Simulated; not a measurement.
# LiAl6Cu: one candidate structure, part 3 of 3

Where does LiAl6Cu go from the start given, ZrTiF6 type (Fm-3m, No. 225)?

DFT PBE, scalar-relativistic, plane waves, PAW. The steps go on from the part before.

**4. Full relaxation**

The input, input.yaml:

```yaml
crystal:
  lattice:
    - [0.0, 4.5153165615, 4.5153165615]
    - [4.5153165615, 0.0, 4.5153165615]
    - [4.5153165615, 4.5153165615, 0.0]
  atoms:
    - { symbol: Li, position: [0.0, 0.0, 0.0] }
    - { symbol: Al, position: [0.2456531613, 0.2456531613, 0.7543468387] }
    - { symbol: Al, position: [0.7543468387, 0.7543468387, 0.2456531613] }
    - { symbol: Al, position: [0.7543468387, 0.2456531613, 0.2456531613] }
    - { symbol: Al, position: [0.2456531613, 0.7543468387, 0.7543468387] }
    - { symbol: Al, position: [0.2456531613, 0.7543468387, 0.2456531613] }
    - { symbol: Al, position: [0.7543468387, 0.2456531613, 0.7543468387] }
    - { symbol: Cu, position: [0.5, 0.5, 0.5] }
basis:
  ecutwfc: 420
kpoints:
  mp_grid: { grid: [8, 8, 8] }
hamiltonian:
  xc: pbe
scf:
  occupations: { method: gaussian, width: 0.1 }
output:
  forces: true
  stress: true
  eigenvalues: true
  write_density: true
  write_potential: true
  elf: true
  volumetric_format: npy
relax:
  adjacent_minimum: "off"
  f_tol: 0.01
  max_steps: 80
  cell: { stress_tol: 0.05 }
```

On the command line:

```
$ dft run input.yaml --threads 1 --pin off --max-ram 2560MiB --backend cpu --events-out ev --progress --plain --runs-dir out
```

The log of the run:

```text
Warning: RAYON_NUM_THREADS=1 ignored (pool sized by the plan → 1); use --threads N
Engine: dft, aarch64-unknown-linux-gnu
Pseudopotentials: kind: paw
Pseudopotential: Li, paw, valence charge 3, recommended cutoff 420 eV (normal), Li.paw
Pseudopotential: Al, paw, valence charge 3, recommended cutoff 420 eV (normal), Al.paw
Pseudopotential: Cu, paw, valence charge 19, recommended cutoff 420 eV (normal), Cu.paw
Functional definition: PBE
  parameter kappa = 0.804
  parameter beta = 0.06672455060314922
  exchange = pbe_x(kappa = kappa, mu = beta*pi^2/3)
  correlation = pbe_c(beta = beta)
Crystal: 8 atoms, lattice volume = 184.117 Å³
Basis set: ecut = 420 eV, 3647 PW (Γ), exchange–correlation on 90×90×90 points (8 copies of the dense FFT grid, shifted against one another)
Bands: 28, of which v1, the nominal top of the filled ones, is band 20 counted from 1 (19 counted from 0)
Symmetry: 48 space group operations
Space group: Fm-3m (ITA 225), of the structure as read, at distance tolerance 5.7e-5 Å
k-points: 29 of 512
Non-local potential: Li, projectors of the file, l = 0: 3, l = 1: 2, l = 2: 1
Non-local potential: Al, projectors of the file, l = 0: 2, l = 1: 2, l = 2: 1
Non-local potential: Cu, projectors of the file, l = 0: 3, l = 1: 2, l = 2: 3, l = 3: 1
PAW form: soft (Blöchl's): semilocal exchange-correlation on the pseudo side does not see the compensation charge
PAW one-centre angular grid: Li, 110 points (default); XC on 64 Gauss nodes
PAW one-centre angular grid: Al, 110 points (default); XC on 64 Gauss nodes
PAW one-centre angular grid: Cu, 590 points (default); XC on 64 Gauss nodes
Initial density: superposition of atomic densities (neutral atoms: chi_scale 0, normalization atom), corrected by the library's trained network
Initial wavefunctions: pseudopotential atomic-orbital guess
Functional: x = pbe(κ = 0.804, μ = 0.2195149727645171), c = pbe(β = 0.06672455060314922)
SCF iter   1: F=—  HF=-10050.238049 eV  |F-HF|=—  |Δ(HF+E_count)|=         —  Δρ=2.22e-3  dr2=1.87e-2  ethr=1.77e-3  ⟨swp⟩=6.4  Hψ=4028  notcnv=0  defer=2
preconditioner: auto → Kerker (q_TF=auto, 2.115 Å⁻¹)  [metal: Δε(μ)=0.005 eV  Ē_g=6.227 eV  σ=0.100 eV  W_gap=0.03  n_scr=26 (ndim 8)  ℏωp=15.0 eV  f_vac=0.006  D(μ)=2.67/eV (n_scr^D=14)]
SCF iter   2: F=—  HF=-10050.238509 eV  |F-HF|=—  |Δ(HF+E_count)|=   4.61e-4  Δρ=1.38e-3  dr2=7.86e-3  ethr=4.68e-5  ⟨swp⟩=1.9  Hψ=1297  notcnv=0  defer=3
SCF iter   3: F=—  HF=-10050.241946 eV  |F-HF|=—  |Δ(HF+E_count)|=   3.44e-3  Δρ=4.05e-3  dr2=2.05e-2  ethr=1.97e-5  ⟨swp⟩=2.0  Hψ=1349  notcnv=0  defer=3  recentre
SCF iter   4: F=—  HF=-10050.237958 eV  |F-HF|=—  |Δ(HF+E_count)|=   3.99e-3  Δρ=3.19e-4  dr2=2.93e-4  ethr=1.97e-5  ⟨swp⟩=2.0  Hψ=1303  notcnv=0  defer=3
SCF iter   5: F=—  HF=-10050.237911 eV  |F-HF|=—  |Δ(HF+E_count)|=   4.75e-5  Δρ=1.32e-4  dr2=4.33e-5  ethr=7.34e-7  ⟨swp⟩=3.0  Hψ=1531  notcnv=0  defer=11
SCF iter   6: F=—  HF=-10050.238016 eV  |F-HF|=—  |Δ(HF+E_count)|=   1.05e-4  Δρ=7.13e-5  dr2=1.09e-5  ethr=1.08e-7  ⟨swp⟩=2.7  Hψ=1195  notcnv=0  defer=11
SCF iter   7: F=—  HF=-10050.238020 eV  |F-HF|=—  |Δ(HF+E_count)|=   4.03e-6  Δρ=4.78e-5  dr2=3.50e-6  ethr=2.72e-8  ⟨swp⟩=2.0  Hψ=1135  notcnv=0  defer=11
SCF iter   8: F=—  HF=-10050.238021 eV  |F-HF|=—  |Δ(HF+E_count)|=   1.64e-6  Δρ=8.30e-6  dr2=1.76e-7  ethr=8.76e-9  ⟨swp⟩=2.2  Hψ=1136  notcnv=0  defer=11
SCF iter   9: F=-10050.238021 eV  HF=-10050.238021 eV  |F-HF|=9.00e-10  |Δ(HF+E_count)|=   2.51e-7  Δρ=7.12e-6  dr2=9.13e-8  ethr=2.50e-10  ⟨swp⟩=13.9  Hψ=5568  notcnv=0
SCF 1 converged in 9 iterations: F = -10050.238021 eV  dr2 = 9.13e-8
relax step   1: F+E_penalty+E_count = -10050.23802145 eV  Δ(F+E_penalty+E_count) = +0.000e0 eV  max|allowed force component| = 3.379e-2 eV/Å  Δτ_max = 0.0000 Å  P = +0.204 GPa  Ω = 184.117 Å³  (9 SCF iters, dr2 threshold 1.00e-7 eV, accepted)
Crystal: 8 atoms, lattice volume = 184.717 Å³
Basis set: ecut = 420 eV, 3695 PW (Γ), exchange–correlation on 90×90×90 points (8 copies of the dense FFT grid, shifted against one another)
Initial density: handed on by an earlier stage of this run
Initial wavefunctions: those handed on with the density
iter 1 solved again at ethr=2.39e-6 eV; its pass at ethr=3.10e-3 eV (dr2=9.58e-4 eV) is discarded
SCF iter   1: F=—  HF=-10050.238868 eV  |F-HF|=—  |Δ(HF+E_count)|=         —  Δρ=6.26e-4  dr2=9.85e-4  ethr=2.39e-6  ⟨swp⟩=1.0  Hψ=3699  notcnv=0
preconditioner: auto → Kerker (q_TF=auto, 2.114 Å⁻¹)  [metal: Δε(μ)=0.031 eV  Ē_g=6.233 eV  σ=0.100 eV  W_gap=0.18  n_scr=26 (ndim 8)  ℏωp=15.0 eV  f_vac=0.007  D(μ)=2.54/eV (n_scr^D=14)]
SCF iter   2: F=—  HF=-10050.238836 eV  |F-HF|=—  |Δ(HF+E_count)|=   3.20e-5  Δρ=7.33e-4  dr2=6.07e-4  ethr=2.39e-6  ⟨swp⟩=2.3  Hψ=1311  notcnv=0
SCF iter   3: F=—  HF=-10050.238717 eV  |F-HF|=—  |Δ(HF+E_count)|=   1.19e-4  Δρ=1.39e-4  dr2=1.26e-4  ethr=1.52e-6  ⟨swp⟩=2.1  Hψ=1045  notcnv=0
SCF iter   4: F=—  HF=-10050.238688 eV  |F-HF|=—  |Δ(HF+E_count)|=   2.94e-5  Δρ=8.49e-5  dr2=1.37e-5  ethr=3.15e-7  ⟨swp⟩=2.0  Hψ=997  notcnv=0
SCF iter   5: F=—  HF=-10050.238762 eV  |F-HF|=—  |Δ(HF+E_count)|=   7.40e-5  Δρ=1.25e-5  dr2=6.42e-7  ethr=3.42e-8  ⟨swp⟩=2.1  Hψ=1152  notcnv=0
SCF iter   6: F=—  HF=-10050.238762 eV  |F-HF|=—  |Δ(HF+E_count)|=   2.82e-7  Δρ=8.46e-6  dr2=1.99e-7  ethr=2.59e-10  ⟨swp⟩=9.9  Hψ=5448  notcnv=0
SCF iter   7: F=-10050.238762 eV  HF=-10050.238762 eV  |F-HF|=1.55e-9  |Δ(HF+E_count)|=   1.46e-7  Δρ=4.97e-6  dr2=3.95e-8  ethr=2.59e-10  ⟨swp⟩=9.2  Hψ=5014  notcnv=0
SCF 2 converged in 7 iterations: F = -10050.238762 eV  dr2 = 3.95e-8
relax step   2: F+E_penalty+E_count = -10050.23876209 eV  Δ(F+E_penalty+E_count) = -7.406e-4 eV  max|allowed force component| = 1.131e-2 eV/Å  Δτ_max = 0.0021 Å  P = +0.104 GPa  Ω = 184.717 Å³  energy of the carried Pulay correction = -1.165e-4 eV  (7 SCF iters, dr2 threshold 1.04e-7 eV, accepted)
Crystal: 8 atoms, lattice volume = 185.282 Å³
iter 1 solved again at ethr=1.83e-6 eV; its pass at ethr=3.10e-3 eV (dr2=7.33e-4 eV) is discarded
SCF iter   1: F=—  HF=-10050.238949 eV  |F-HF|=—  |Δ(HF+E_count)|=         —  Δρ=5.69e-4  dr2=7.55e-4  ethr=1.83e-6  ⟨swp⟩=1.0  Hψ=3652  notcnv=0
preconditioner: auto → Kerker (q_TF=auto, 2.113 Å⁻¹)  [metal: Δε(μ)=0.041 eV  Ē_g=6.222 eV  σ=0.100 eV  W_gap=0.23  n_scr=26 (ndim 8)  ℏωp=14.9 eV  f_vac=0.007  D(μ)=2.50/eV (n_scr^D=14)]
SCF iter   2: F=—  HF=-10050.238938 eV  |F-HF|=—  |Δ(HF+E_count)|=   1.13e-5  Δρ=6.66e-4  dr2=5.01e-4  ethr=1.83e-6  ⟨swp⟩=2.5  Hψ=1410  notcnv=0
SCF iter   3: F=—  HF=-10050.238831 eV  |F-HF|=—  |Δ(HF+E_count)|=   1.06e-4  Δρ=1.18e-4  dr2=8.67e-5  ethr=1.25e-6  ⟨swp⟩=2.1  Hψ=1038  notcnv=0
SCF iter   4: F=—  HF=-10050.238871 eV  |F-HF|=—  |Δ(HF+E_count)|=   3.96e-5  Δρ=8.05e-5  dr2=1.16e-5  ethr=2.17e-7  ⟨swp⟩=2.4  Hψ=1171  notcnv=0
SCF iter   5: F=—  HF=-10050.238887 eV  |F-HF|=—  |Δ(HF+E_count)|=   1.61e-5  Δρ=1.42e-5  dr2=5.46e-7  ethr=2.89e-8  ⟨swp⟩=2.4  Hψ=1234  notcnv=0
SCF iter   6: F=—  HF=-10050.238887 eV  |F-HF|=—  |Δ(HF+E_count)|=   2.25e-7  Δρ=7.47e-6  dr2=1.59e-7  ethr=1.36e-9  ⟨swp⟩=2.6  Hψ=1229  notcnv=0
SCF iter   7: F=—  HF=-10050.238887 eV  |F-HF|=—  |Δ(HF+E_count)|=   1.18e-7  Δρ=4.32e-6  dr2=3.05e-8  ethr=3.97e-10  ⟨swp⟩=2.0  Hψ=1230  notcnv=0
SCF iter   8: F=-10050.238887 eV  HF=-10050.238887 eV  |F-HF|=1.37e-9  |Δ(HF+E_count)|=   1.18e-8  Δρ=4.97e-7  dr2=9.02e-10  ethr=6.82e-11  ⟨swp⟩=7.1  Hψ=4085  notcnv=0
SCF 3 converged in 8 iterations: F = -10050.238887 eV  dr2 = 9.02e-10
relax step   3: F+E_penalty+E_count = -10050.23888732 eV  Δ(F+E_penalty+E_count) = -1.252e-4 eV  max|allowed force component| = 8.365e-4 eV/Å  Δτ_max = 0.0014 Å  P = +0.004 GPa  Ω = 185.282 Å³  energy of the carried Pulay correction = -2.262e-4 eV  (8 SCF iters, dr2 threshold 2.73e-8 eV, accepted)
Initial wavefunctions: pseudopotential atomic-orbital guess (no wavefunctions were taken with the density)
iter 1 solved again at ethr=5.89e-7 eV; its pass at ethr=3.10e-3 eV (dr2=2.36e-4 eV) is discarded
SCF iter   1: F=—  HF=-10050.238933 eV  |F-HF|=—  |Δ(HF+E_count)|=         —  Δρ=4.56e-5  dr2=8.35e-8  ethr=5.89e-7  ⟨swp⟩=3.1  Hψ=5981  notcnv=0
eigensolver tolerance schedule: the retry pair's looser diagonalisation over-reported the residual by 2818.87 of it (diagonalisation noise at 1.15 of the residual, at the tolerance the schedule requests for it); recorded, not acted on — ethr = c·dr2/N_el stays at c = 1.0e-1
preconditioner: auto → Kerker (q_TF=auto, 2.113 Å⁻¹)  [metal: Δε(μ)=0.041 eV  Ē_g=6.216 eV  σ=0.100 eV  W_gap=0.23  n_scr=26 (ndim 8)  ℏωp=14.9 eV  f_vac=0.006  D(μ)=2.50/eV (n_scr^D=14)]
SCF iter   2: F=—  HF=-10050.239092 eV  |F-HF|=—  |Δ(HF+E_count)|=   1.60e-4  Δρ=2.32e-5  dr2=3.72e-8  ethr=2.09e-10  ⟨swp⟩=2.5  Hψ=1506  notcnv=0
SCF iter   3: F=—  HF=-10050.239116 eV  |F-HF|=—  |Δ(HF+E_count)|=   2.33e-5  Δρ=9.14e-6  dr2=4.03e-8  ethr=9.31e-11  ⟨swp⟩=2.1  Hψ=1266  notcnv=0
SCF iter   4: F=—  HF=-10050.239118 eV  |F-HF|=—  |Δ(HF+E_count)|=   2.31e-6  Δρ=3.20e-7  dr2=3.33e-10  ethr=9.31e-11  ⟨swp⟩=2.2  Hψ=1161  notcnv=0
SCF iter   5: F=—  HF=-10050.239118 eV  |F-HF|=—  |Δ(HF+E_count)|=  2.47e-10  Δρ=3.92e-7  dr2=2.95e-10  ethr=1.00e-12  ⟨swp⟩=7.4  Hψ=3981  notcnv=0
SCF iter   6: F=-10050.239118 eV  HF=-10050.239118 eV  |F-HF|=4.91e-11  |Δ(HF+E_count)|=  5.09e-10  Δρ=1.03e-7  dr2=4.72e-11  ethr=1.00e-12  ⟨swp⟩=4.3  Hψ=3712  notcnv=0
SCF 4 converged in 6 iterations: F = -10050.239118 eV  dr2 = 4.72e-11
relax step   4: F+E_penalty+E_count = -10050.23911795 eV  Δ(F+E_penalty+E_count) = -2.306e-4 eV  max|allowed force component| = 8.545e-4 eV/Å  Δτ_max = 0.0000 Å  P = +0.006 GPa  Ω = 185.282 Å³  stress off target by 5.84e-3 GPa  SCF on the basis re-selected at this cell (its energy is not comparable with the rows above)  (6 SCF iters)
basis re-selected at this cell: Δ(F+E_penalty+E_count) = -2.306e-4 eV, ΔP = +0.001 GPa vs the last step (what re-selecting the basis moved, of the pressure what is left beyond the Pulay correction that the steps carried, after the strain that the cell walked since its last selection, with what the two solves' SCF thresholds leave and, on support functions, any second-order correction that the steps lacked; it is no measure of the basis error at this ecutwfc). This SCF's stress stands 5.84e-3 GPa from its target on what of the cell is left free (relax.cell.stress_tol is 5.00e-2 GPa) and its largest allowed force component is 8.54e-4 eV/Å (relax.f_tol is 1.00e-2 eV/Å): within both
SCF converged after 6 iterations
Free energy (F): -10050.239118 eV
Harris-Foulkes:  -10050.239118 eV  (|F-HF|=4.91e-11)
Internal energy: -10050.226638 eV  (E = F + TS)
E sigma→0 (E₀):  -10050.232878 eV
Entropy (-TS):   -0.012479 eV (-1.560 meV/atom)
Fermi energy:    4.393868 eV
--- Per-component energies (eV) ---
  E_band       = -701.636972
  E_kinetic    = 445.724853
  E_local      = -7650.458483  (includes V_loc(G=0)·N_el)
  E_nonlocal   = 411.539437
  E_hartree    = 3428.370990
  E_xc         = -331.632095
  E_vxc        = -293.745059  (∫ρ·V_xc dr)
  E_paw        = -4479.367557  (= ΣΔE_a)
  E_vpaw       = -471.440020  (= ΣTr[D̂ρ^β])
  E_aug_tail   = 0.000299  (compensation charges beyond the density's cutoff)
  E_ewald      = -1874.404082
  E_smearing   = -0.012479  (= −TS)
  E_closure    = -0.000000  (closes the sum)
  Σ components = -10050.239118   (vs F -10050.239118, Δ=0.00e0)
--- Forces (eV/Å), atoms counted from 1 ---
  atom   1  Li     0.00000000    -0.00000000    -0.00000000
  atom   2  Al    -0.00000000    -0.00000000    -0.00085450
  atom   3  Al     0.00000000     0.00000000     0.00085450
  atom   4  Al    -0.00085450    -0.00000000    -0.00000000
  atom   5  Al     0.00085450     0.00000000     0.00000000
  atom   6  Al    -0.00000000    -0.00085450     0.00000000
  atom   7  Al     0.00000000     0.00085450     0.00000000
  atom   8  Cu     0.00000000    -0.00000000     0.00000000
  max |Σ_I F_I| component: 6.07e-18 eV/Å
--- Stress (GPa, compression-positive) ---
        0.005843      -0.000000      -0.000000
       -0.000000       0.005843      -0.000000
       -0.000000      -0.000000       0.005843
  P = ⅓ Tr σ = 0.0058 GPa (0.058 kbar)
--- Band table (eV; the first three rows and the last of 29) ---
  k-point 0: bands = ["-110.2132", "-67.5594", "-67.5594", "-67.5594", "-41.4063", "-4.2836", "-0.9703", "-0.9703", "-0.5145", "-0.5145", "-0.5145", "-0.1978", "-0.1978", "-0.1978", "-0.1603", "2.2113", "2.2113", "2.2113", "2.9683", "2.9683", "2.9683", "3.4317", "3.4317", "6.3352", "6.5441", "8.9189", "8.9189", "8.9189"]
  k-point 1: bands = ["-110.2132", "-67.5593", "-67.5593", "-67.5593", "-41.4063", "-4.2167", "-0.9917", "-0.9917", "-0.9122", "-0.5174", "-0.5174", "-0.5023", "-0.1485", "-0.1485", "0.4119", "1.8496", "1.8496", "2.1433", "3.0968", "3.0968", "3.1386", "3.9282", "3.9282", "6.5284", "6.7872", "8.2529", "8.2529", "8.9927"]
  k-point 2: bands = ["-110.2132", "-67.5593", "-67.5593", "-67.5593", "-41.4063", "-4.0229", "-1.6390", "-1.0404", "-1.0404", "-0.5095", "-0.5095", "-0.5074", "-0.0279", "-0.0279", "0.7829", "1.3056", "1.3056", "1.9883", "3.4720", "3.4720", "3.6431", "4.8735", "4.8735", "6.9453", "7.0931", "7.0931", "7.4852", "7.9506"]
  k-point 28: bands = ["-110.2132", "-67.5594", "-67.5594", "-67.5594", "-41.4063", "-3.2915", "-2.2302", "-1.3609", "-1.3609", "-1.0209", "-0.7715", "-0.4572", "-0.4572", "-0.4465", "0.7971", "0.9923", "3.2392", "3.2392", "3.5830", "3.5830", "5.0126", "5.7200", "5.7796", "6.6367", "6.8682", "6.8682", "7.7390", "7.7390"]
--- Relaxed structure (3 steps of the walk, 3 accepted, 1 SCFs on fresh bases) ---
  F+E_penalty+E_count = -10050.23911795 eV   max|allowed force component| = 8.545e-4 eV/Å   (the final SCF, on the basis selected at the relaxed cell)
  cell:  # Å, volume = 185.2821 Å³
    - [-7.324597297287409e-35, 4.524818434199505, 4.524818434199505]
    - [4.524818434199505, -2.8024546180925743e-34, 4.524818434199505]
    - [4.524818434199505, 4.524818434199505, -1.4967655346630795e-34]
  atoms:
    - { symbol: Li, position: [6.002913404400081e-21, 6.002913404399917e-21, -6.002913404400062e-21] }
    - { symbol: Al, position: [0.2460358455613686, 0.2460358455613686, 0.7539641544386314] }
    - { symbol: Al, position: [0.7539641544386314, 0.7539641544386314, 0.2460358455613686] }
    - { symbol: Al, position: [0.7539641544386314, 0.2460358455613686, 0.2460358455613686] }
    - { symbol: Al, position: [0.2460358455613686, 0.7539641544386314, 0.7539641544386315] }
    - { symbol: Al, position: [0.2460358455613686, 0.7539641544386314, 0.2460358455613686] }
    - { symbol: Al, position: [0.7539641544386314, 0.2460358455613686, 0.7539641544386315] }
    - { symbol: Cu, position: [0.5, 0.5, 0.5] }
```

Wall time 48 s (1 thread of Arm Neoverse V1, shared host); peak memory 0.49 GiB.

The steps of the relaxation:

| step | E - E(step 1) (eV/cell) | largest force component (eV/Å) | pressure (GPa) | volume (Å³) |
| --- | --- | --- | --- | --- |
| 1 | 0.0000 | 0.0338 | 0.20 | 184.12 |
| 2 | -0.0007 | 0.0113 | 0.10 | 184.72 |
| 3 | -0.0009 | 0.0008 | 0.00 | 185.28 |
| 4 | -0.0011 | 0.0009 | 0.01 | 185.28 |

Step 1 is the start. Step 4 repeats the geometry before it on a plane-wave basis chosen anew for that cell, so its energy need not be comparable with the rows above.

Lengths and angles in the start's conventional setting:

|  | before | after | change |
| --- | --- | --- | --- |
| a (Å) | 9.031 | 9.050 | +0.2 % |
| b (Å) | 9.031 | 9.050 | +0.2 % |
| c (Å) | 9.031 | 9.050 | +0.2 % |
| volume (Å³/atom) | 23.01 | 23.16 | +0.6 % |
| shortest distance (Å) | 2.218 | 2.227 | +0.4 % |
| space group (0.01 Å) | Fm-3m | Fm-3m | same |

Forces and stress were held to the start's 48 operations: a distortion of lower symmetry was not tested.

Axes a, b and c in the maps are those of this run's conventional cell (a, b, c = 9.050, 9.050, 9.050 Å).

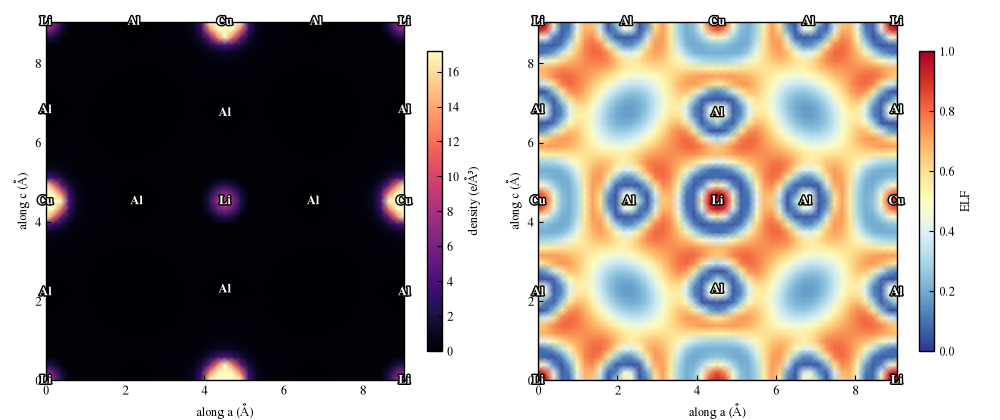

Density (left) and ELF (right) in a lattice plane of the grid's cell (edges 9.05 and 9.05 Å, at 0.000 of the third edge), which holds Li and Al and Cu. Only atoms in the plane are labelled; the density scale stops at 17.18 e/Å³. Both are smooth fields of the valence electrons: close to the nuclei they are not physical.

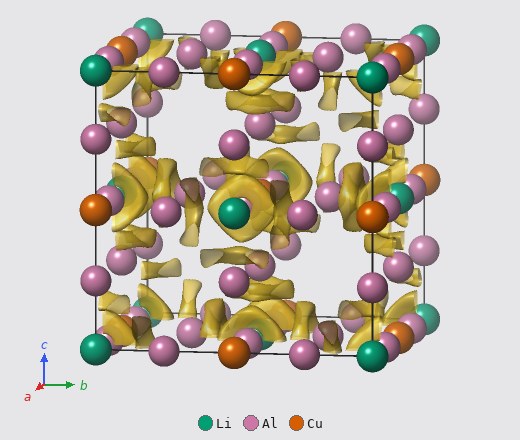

Surface of ELF = 0.75, drawn in one cell.

Maxima of ELF outside the ion cores: 0.81 beside Al, off the lines to its neighbours, 1.0 Å from Al.

**5. Results**

What follows sums up all 3 parts. Changes of volume or cell count from the first structure of part 1.

Formation energies count from the elements, computed with the same settings in runs not shown here.

| quantity | value |
| --- | --- |
| cell (conventional) | a = 9.050 Å, b = 9.050 Å, c = 9.050 Å, α = 90.00°, β = 90.00°, γ = 90.00° |
| space group | Fm-3m (No. 225) |
| volume | 23.16 Å³/atom |
| gap on the mesh | none (metal) |
| formation energy from the elements | +0.582 eV/atom |

In words: The space group stayed Fm-3m, and from the first guess the volume went from 19.38 to 23.16 Å³/atom. The formation energy of +0.58 eV/atom is positive, so the elements lie lower than this structure; another structure of the compound can lie lower.
